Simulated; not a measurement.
# 1T-HgF2 monolayer in a perpendicular field, part 3 of 4

What dipole does a perpendicular field induce in the 1T-HgF2 monolayer, and does the gap follow? A positive field points along +c.

Plane-wave DFT, PBE-D3(BJ), built-in PAW (the session's first sound run).

So far, gap on the k-mesh (eV): 1.86 in steps 2, 5, 6, 7 and 8.

## 10. Same geometry, cutoff 420 eV, functional LDA

This step: plane-wave DFT, LDA, built-in PAW.

The geometry is kept and the functional is LDA; other changes against the main runs: SCF threshold 1.0e-10 → 1.0e-09 eV, k-mesh 18×18×1 → 12×12×1 and no dispersion term, which doesn't act on the electrons.

input.yaml reads:

```yaml
crystal:
  lattice:
    - [3.6658962424, 0.0, 0.0]
    - [-1.8329481212, 3.1747592735, 0.0]
    - [0.0, 0.0, 20.0292834572]
  atoms:
    - { symbol: F, position: [0.6666666667, 0.3333333333, 0.4493420855] }
    - { symbol: Hg, position: [0.0, 0.0, 0.5] }
    - { symbol: F, position: [0.3333333333, 0.6666666667, 0.5506579145] }
kpoints:
  mp_grid: { grid: [12, 12, 1] }
hamiltonian:
  xc: lda
scf:
  occupations: { method: fermi_dirac, width: 0.05 }
  convergence: { dr2_threshold: 1.0e-09 }
efield:
  axis: 3
  dipole_correction: true
  ramp_position: 0.9136
  ramp_width: 0.1727
  amplitude: 0.1
output:
  write_potential: true
  write_density: true
  volumetric_format: npy
```

Command:

```sh
$ dft run input.yaml --threads 2 --pin off --max-ram 3072MiB --backend cpu --events-out ev --progress --plain --runs-dir out
```

Numbers of over 12 decimals in the logs are rounded to 6 here.

Log:

```text
[...]
Crystal: 3 atoms, lattice volume = 233.108 Å³
Basis set: ecut = 420 eV, 4531 PW (Γ)
Bands: 21, of which v1, the nominal top of the filled ones, is band 17 counted from 1 (16 counted from 0)
Symmetry: 6 space group operations
k-points: 19 of 144 (time reversal used)
[...]
SCF iter   1: F=—  HF=-15109.671378 eV  |F-HF|=—  |Δ(HF+E_count)|=         —  Δρ=4.51e-2  dr2=5.29e0  ethr=3.10e-3  p=0.020 e·Å  D=1.59e-2 V/Å  ΔV_dip=-0.32 eV  dr2_dipole=5.37e-5  V_vac-E_F(+/−)=8.01/6.74 eV  ⟨swp⟩=6.6  Hψ=1951  notcnv=0
[...]
SCF iter  10: F=-15108.046622 eV  HF=-15108.046622 eV  |F-HF|=1.09e-11  |Δ(HF+E_count)|=   2.20e-9  Δρ=2.25e-7  dr2=8.07e-11  ethr=2.94e-12  p=0.016 e·Å  D=1.26e-2 V/Å  ΔV_dip=-0.25 eV  dr2_dipole=2.24e-12  V_vac-E_F(+/−)=8.26/6.92 eV  ⟨swp⟩=4.8  Hψ=1249  notcnv=0
SCF 1 converged in 10 iterations: F = -15108.046622 eV  dr2 = 8.07e-11
[...]
SCF converged after 10 iterations
Free energy (F): -15108.046622 eV
[...]
Internal energy: -15108.046622 eV  (E = F + TS)
E sigma→0 (E₀):  -15108.046622 eV
Fermi energy:    -4.835646 eV
Dipole field:    D = 0.012578 V/Å  (p = 0.016203 e·Å, saw-weighted, corrected)
Work function:   not extracted (applied field tilts the vacuum); planar V_es + V_field profile in the machine report
[...]
--- Band table (eV; the first three rows and the last of 19) ---
  k-point 0: bands = [... 13 lower, -7.7170, -7.3245, -5.7504, -5.7504, -4.0268, 0.6352, 2.3627, 3.0775]
  k-point 1: bands = [... 13 lower, -7.4666, -7.2901, -5.8565, -5.7780, -3.8604, 0.7753, 2.4629, 3.1644]
  k-point 2: bands = [... 13 lower, -7.3777, -7.2160, -6.1240, -5.8422, -3.4039, 1.1606, 2.7588, 3.4136]
  k-point 18: bands = [... 13 lower, -7.7365, -7.7273, -6.3764, -6.3698, -1.0359, 3.8798, 3.9527, 3.9753]
```

Elapsed: 5.3 s, on 2 threads of Intel Xeon Platinum 8375C at 2.90GHz (Ice Lake), shared host; peak memory 0.47 GiB.

Numbers from this step:

```yaml
dipole_along_the_normal: 0.01620 e·Å
```

The dipole is 0.0162 e·Å.

## 11. Same geometry, cutoff 420 eV, functional LDA (run 2)

The same run in the opposite field.

Edit input.yaml of step 10 so:

```diff
@@ -21,3 +21,3 @@
   ramp_width: 0.1727
-  amplitude: 0.1
+  amplitude: -0.1
 output:
```

Log:

```text
[...]
Crystal: 3 atoms, lattice volume = 233.108 Å³
Basis set: ecut = 420 eV, 4531 PW (Γ)
Bands: 21, of which v1, the nominal top of the filled ones, is band 17 counted from 1 (16 counted from 0)
Symmetry: 6 space group operations
k-points: 19 of 144 (time reversal used)
[...]
--- Band table (eV; the first three rows and the last of 19) ---
  k-point 0: bands = [... 13 lower, -7.7171, -7.3247, -5.7506, -5.7506, -4.0270, 0.6350, 2.3627, 3.0776]
  k-point 1: bands = [... 13 lower, -7.4667, -7.2902, -5.8567, -5.7782, -3.8605, 0.7751, 2.4629, 3.1645]
  k-point 2: bands = [... 13 lower, -7.3778, -7.2162, -6.1241, -5.8424, -3.4040, 1.1604, 2.7588, 3.4137]
  k-point 18: bands = [... 13 lower, -7.7366, -7.7275, -6.3766, -6.3699, -1.0361, 3.8796, 3.9525, 3.9751]
[key lines of the parts left out:]
SCF converged after 10 iterations
Free energy (F): -15108.046622 eV
Fermi energy:    -4.835820 eV
Dipole field:    D = -0.012578 V/Å  (p = -0.016203 e·Å, saw-weighted, corrected)
```

The job ended after 4.6 s (2 threads; peak memory 0.47 GiB; 8.7 s of CPU time).

The dipole is -0.0162 e·Å.

## 12. Response at this level

This step: plane-wave DFT, LDA, built-in PAW; response to a field along the normal, atoms held.

The two signs of the field give the slope at this level.

This step gave:

| Item | Value |
| --- | --- |
| equivalent conductor thickness p/(ε₀AE) | 2.519 Å |

The induced dipole is that of a conductor 2.52 Å thick.

## 13. Same geometry, cutoff 420 eV, functional PBE

This step: plane-wave DFT, PBE, built-in PAW.

The geometry is kept and the functional is PBE; other changes against the main runs: SCF threshold 1.0e-10 → 1.0e-09 eV, k-mesh 18×18×1 → 12×12×1 and no dispersion term, which doesn't act on the electrons.

Edit input.yaml of step 11 so:

```diff
@@ -12,3 +12,3 @@
 hamiltonian:
-  xc: lda
+  xc: pbe
 scf:
@@ -21,3 +21,3 @@
   ramp_width: 0.1727
-  amplitude: -0.1
+  amplitude: 0.1
 output:
```

Log:

```text
[...]
Crystal: 3 atoms, lattice volume = 233.108 Å³
Basis set: ecut = 420 eV, 4531 PW (Γ)
Bands: 21, of which v1, the nominal top of the filled ones, is band 17 counted from 1 (16 counted from 0)
Symmetry: 6 space group operations
k-points: 19 of 144 (time reversal used)
[...]
--- Band table (eV; the first three rows and the last of 19) ---
  k-point 0: bands = [... 13 lower, -7.2918, -6.9274, -5.3900, -5.3900, -3.5300, 1.0528, 2.3545, 3.0616]
  k-point 1: bands = [... 13 lower, -7.0713, -6.8944, -5.4938, -5.4169, -3.3614, 1.1864, 2.4557, 3.1515]
  k-point 2: bands = [... 13 lower, -6.9915, -6.8236, -5.7562, -5.4792, -2.9003, 1.5567, 2.7554, 3.4153]
  k-point 18: bands = [... 13 lower, -7.3523, -7.3431, -6.0065, -5.9996, -0.5029, 4.3679, 4.5604, 4.5839]
[key lines of the parts left out:]
SCF converged after 10 iterations
Free energy (F): -15428.662180 eV
Fermi energy:    -4.405941 eV
Dipole field:    D = 0.012541 V/Å  (p = 0.016156 e·Å, saw-weighted, corrected)
```

Elapsed: 5.4 s, on 2 threads; peak memory 0.47 GiB.

The dipole is 0.0162 e·Å.

## 14. Same geometry, cutoff 420 eV, functional PBE (run 2)

The same run in the opposite field.

Edit input.yaml of step 13 so:

```diff
@@ -21,3 +21,3 @@
   ramp_width: 0.1727
-  amplitude: 0.1
+  amplitude: -0.1
 output:
```

Log:

```text
[...]
Crystal: 3 atoms, lattice volume = 233.108 Å³
Basis set: ecut = 420 eV, 4531 PW (Γ)
Bands: 21, of which v1, the nominal top of the filled ones, is band 17 counted from 1 (16 counted from 0)
Symmetry: 6 space group operations
k-points: 19 of 144 (time reversal used)
[...]
--- Band table (eV; the first three rows and the last of 19) ---
  k-point 0: bands = [... 13 lower, -7.2920, -6.9275, -5.3902, -5.3902, -3.5302, 1.0527, 2.3545, 3.0617]
  k-point 1: bands = [... 13 lower, -7.0714, -6.8946, -5.4940, -5.4171, -3.3616, 1.1862, 2.4557, 3.1516]
  k-point 2: bands = [... 13 lower, -6.9917, -6.8237, -5.7564, -5.4794, -2.9005, 1.5565, 2.7554, 3.4154]
  k-point 18: bands = [... 13 lower, -7.3524, -7.3433, -6.0067, -5.9998, -0.5031, 4.3677, 4.5602, 4.5837]
[key lines of the parts left out:]
SCF converged after 10 iterations
Free energy (F): -15428.662180 eV
Fermi energy:    -4.406116 eV
Dipole field:    D = -0.012541 V/Å  (p = -0.016156 e·Å, saw-weighted, corrected)
```

The job ended after 4.5 s (2 threads; peak memory 0.48 GiB; 8.6 s of CPU time).

The dipole is -0.0162 e·Å.

## 15. Response at this level

This step: plane-wave DFT, PBE, built-in PAW; response to a field along the normal, atoms held.

The induced dipole is that of a conductor 2.51 Å thick.

## 16. Same geometry, cutoff 500 eV, functional r2SCAN

This step: plane-wave DFT, r2SCAN, built-in PAW.

The geometry is kept and the functional is r2SCAN; other changes against the main runs: SCF threshold 1.0e-10 → 1.0e-09 eV, cutoff 420 → 500, k-mesh 18×18×1 → 12×12×1 and no dispersion term, which doesn't act on the electrons.

Edit input.yaml of step 14 so:

```diff
@@ -12,3 +12,3 @@
 hamiltonian:
-  xc: pbe
+  xc: r2scan
 scf:
@@ -21,3 +21,3 @@
   ramp_width: 0.1727
-  amplitude: -0.1
+  amplitude: 0.1
 output:
```

Log:

```text
[...]
Crystal: 3 atoms, lattice volume = 233.108 Å³
Basis set: ecut = 500 eV, 5965 PW (Γ), exchange–correlation on 108×108×600 points (64 copies of the dense FFT grid, shifted against one another)
Bands: 21, of which v1, the nominal top of the filled ones, is band 17 counted from 1 (16 counted from 0)
Symmetry: 6 space group operations
k-points: 19 of 144 (time reversal used)
[...]
--- Band table (eV; the first three rows and the last of 19) ---
  k-point 0: bands = [... 13 lower, -7.7291, -7.3912, -5.8105, -5.8105, -3.4827, 1.3618, 2.5515, 3.3794]
  k-point 1: bands = [... 13 lower, -7.5154, -7.3589, -5.9127, -5.8377, -3.3098, 1.4988, 2.6548, 3.4719]
  k-point 2: bands = [... 13 lower, -7.4471, -7.2896, -6.1728, -5.9005, -2.8374, 1.8796, 2.9626, 3.7400]
  k-point 18: bands = [... 13 lower, -7.8120, -7.8015, -6.4410, -6.4346, -0.3625, 4.7456, 4.8587, 4.8915]
[key lines of the parts left out:]
SCF converged after 11 iterations
Free energy (F): -15445.976228 eV
Fermi energy:    -4.592371 eV
Dipole field:    D = 0.012129 V/Å  (p = 0.015626 e·Å, saw-weighted, corrected)
```

Elapsed: 19 s, on 2 threads; peak memory 0.82 GiB.

The dipole is 0.0156 e·Å.

## 17. Same geometry, cutoff 500 eV, functional r2SCAN (run 2)

The same run in the opposite field.

Edit input.yaml of step 16 so:

```diff
@@ -21,3 +21,3 @@
   ramp_width: 0.1727
-  amplitude: 0.1
+  amplitude: -0.1
 output:
```

Log:

```text
[...]
Crystal: 3 atoms, lattice volume = 233.108 Å³
Basis set: ecut = 500 eV, 5965 PW (Γ), exchange–correlation on 108×108×600 points (64 copies of the dense FFT grid, shifted against one another)
Bands: 21, of which v1, the nominal top of the filled ones, is band 17 counted from 1 (16 counted from 0)
Symmetry: 6 space group operations
k-points: 19 of 144 (time reversal used)
[...]
--- Band table (eV; the first three rows and the last of 19) ---
  k-point 0: bands = [... 13 lower, -7.7293, -7.3914, -5.8107, -5.8107, -3.4828, 1.3616, 2.5515, 3.3796]
  k-point 1: bands = [... 13 lower, -7.5156, -7.3590, -5.9129, -5.8379, -3.3100, 1.4986, 2.6548, 3.4720]
  k-point 2: bands = [... 13 lower, -7.4473, -7.2898, -6.1730, -5.9007, -2.8376, 1.8794, 2.9626, 3.7401]
  k-point 18: bands = [... 13 lower, -7.8121, -7.8016, -6.4412, -6.4347, -0.3627, 4.7454, 4.8585, 4.8914]
[key lines of the parts left out:]
SCF converged after 11 iterations
Free energy (F): -15445.976228 eV
Fermi energy:    -4.592547 eV
Dipole field:    D = -0.012129 V/Å  (p = -0.015626 e·Å, saw-weighted, corrected)
```

It took 16 s on 2 threads; peak memory 0.82 GiB.

The dipole is -0.0156 e·Å.

## 18. Response at this level

This step: plane-wave DFT, r2SCAN, built-in PAW; response to a field along the normal, atoms held.

The induced dipole is that of a conductor 2.43 Å thick.

## 19. Same geometry, cutoff 420 eV, functional HSE06

This step: plane-wave DFT, HSE06, built-in PAW.

The geometry is kept and the functional is HSE06; other changes against the main runs: SCF threshold 1.0e-10 → 1.0e-09 eV, k-mesh 18×18×1 → 12×12×1 and no dispersion term, which doesn't act on the electrons.

Edit input.yaml of step 17 so:

```diff
@@ -12,3 +12,3 @@
 hamiltonian:
-  xc: r2scan
+  xc: hse06
 scf:
@@ -21,3 +21,3 @@
   ramp_width: 0.1727
-  amplitude: -0.1
+  amplitude: 0.1
 output:
```

Log:

```text
[...]
Crystal: 3 atoms, lattice volume = 233.108 Å³
Basis set: ecut = 420 eV, 4531 PW (Γ)
Bands: 21, of which v1, the nominal top of the filled ones, is band 17 counted from 1 (16 counted from 0)
Symmetry: 6 space group operations
k-points: 19 of 144 (time reversal used)
[...]
k-point 0: bands = [... 13 lower, -8.7068, -8.4174, -6.7467, -6.7467, -3.1336, 1.4156]
  k-point 1: bands = [... 13 lower, -8.5240, -8.3849, -6.8533, -6.7745, -2.9505, 1.5493]
  k-point 2: bands = [... 13 lower, -8.4784, -8.3156, -7.1265, -6.8384, -2.4493, 1.9225]
  k-point 18: bands = [... 13 lower, -8.8844, -8.8720, -7.4172, -7.4114, 0.2332, 4.9403]
  guard bands above this table: 2 of the run's 21 bands. The solve was not asked for them (output.publish_guard_bands: true or output.eigenvalues: true publishes all)
[key lines of the parts left out:]
Free energy (F): -15431.432388 eV
Fermi energy:    -4.885667 eV
Dipole field:    D = 0.011738 V/Å  (p = 0.015122 e·Å, saw-weighted, corrected)
```

It took 4.1 min on 2 threads; peak memory 2.4 GiB.

The dipole is 0.0151 e·Å.

## 20. Same geometry, cutoff 420 eV, functional HSE06 (run 2)

The same run in the opposite field.

Edit input.yaml of step 19 so:

```diff
@@ -21,3 +21,3 @@
   ramp_width: 0.1727
-  amplitude: 0.1
+  amplitude: -0.1
 output:
```

Log:

```text
[...]
Crystal: 3 atoms, lattice volume = 233.108 Å³
Basis set: ecut = 420 eV, 4531 PW (Γ)
Bands: 21, of which v1, the nominal top of the filled ones, is band 17 counted from 1 (16 counted from 0)
Symmetry: 6 space group operations
k-points: 19 of 144 (time reversal used)
[...]
--- Band table (eV; the first three rows and the last of 19) ---
  k-point 0: bands = [... 13 lower, -8.7070, -8.4175, -6.7468, -6.7468, -3.1338, 1.4154]
  k-point 1: bands = [... 13 lower, -8.5242, -8.3851, -6.8534, -6.7747, -2.9507, 1.5491]
  k-point 2: bands = [... 13 lower, -8.4786, -8.3158, -7.1267, -6.8386, -2.4495, 1.9223]
  k-point 18: bands = [... 13 lower, -8.8846, -8.8722, -7.4174, -7.4116, 0.2330, 4.9402]
[...]
[key lines of the parts left out:]
Free energy (F): -15431.432388 eV
Fermi energy:    -4.885843 eV
Dipole field:    D = -0.011738 V/Å  (p = -0.015122 e·Å, saw-weighted, corrected)
```

Wall time 5.8 min (2 threads); peak memory 2.3 GiB.

The dipole is -0.0151 e·Å.

## 21. Side by side

Times are for 2 threads of Intel Xeon Platinum 8375C at 2.90GHz (Ice Lake), shared host. Results by setting:

| no. | functional | field | dipole along the normal (e·Å) | time | memory (GiB) |
| --- | --- | --- | --- | --- | --- |
| 1 | lda | 0.1 V/Å | 0.01620 | 5.3 s | 0.47 |
| 2 | lda | -0.1 V/Å | -0.01620 | 4.6 s | 0.47 |
| 3 | pbe | 0.1 V/Å | 0.01616 | 5.4 s | 0.47 |
| 4 | pbe | -0.1 V/Å | -0.01616 | 4.5 s | 0.48 |
| 5 | r2scan | 0.1 V/Å | 0.01563 | 19 s | 0.82 |
| 6 | r2scan | -0.1 V/Å | -0.01563 | 16 s | 0.82 |
| 7 | hse06 | 0.1 V/Å | 0.01512 | 4.1 min | 2.4 |
| 8 | hse06 | -0.1 V/Å | -0.01512 | 5.8 min | 2.3 |

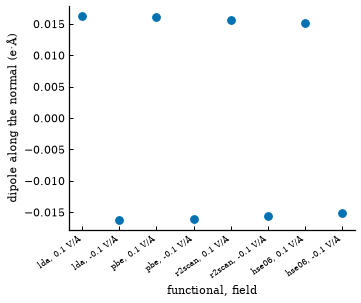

The series as plots.

## 22. Response at this level

This step: plane-wave DFT, HSE06, built-in PAW; response to a field along the normal, atoms held.

The induced dipole is that of a conductor 2.35 Å thick.

(Continued in part 4 of 4.)

[Logs are printed without paths, hosts, clocks, repeated set-up lines and the standing remarks that a program may print on its own settings, such as how far it seeks lower states.]

[Hosts, paths, dates, database ids (printed as entryN), source tags and the programs' standing remarks are cut or masked in the printed files.]

[Maps of the electrostatic potential energy from the program leave out the sawtooth potential of an applied field or a dipole correction, so their vacuum need not be flat; planar profiles and work functions include it.]
